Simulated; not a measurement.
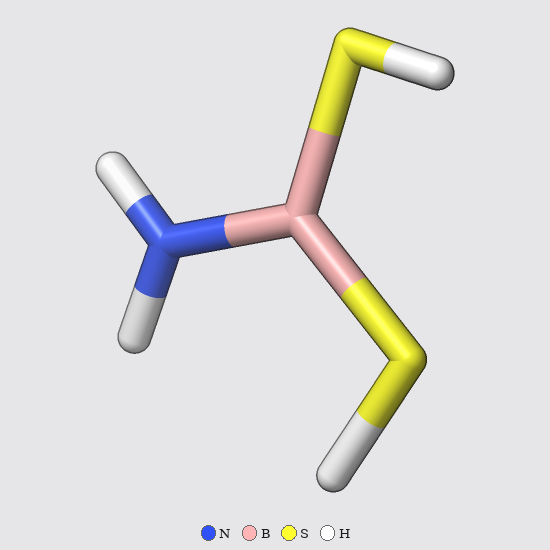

Geometry: atoms displaced at random (about 0.09 Å) from a stationary point of PBE0-D4. Level of theory: RKS PBE-D4/def2-TZVPP.

Computed properties:

The species is BH₄NS₂ (`NB(S)S`).
- dipole moment: 1.76 D
- dispersion correction: −18.2 kJ/mol

The PBE-D4/def2-TZVPP run behind this (8 atoms in its input) took 1.8 s of wall time on 4 threads (processor not recorded). The program was a development build.
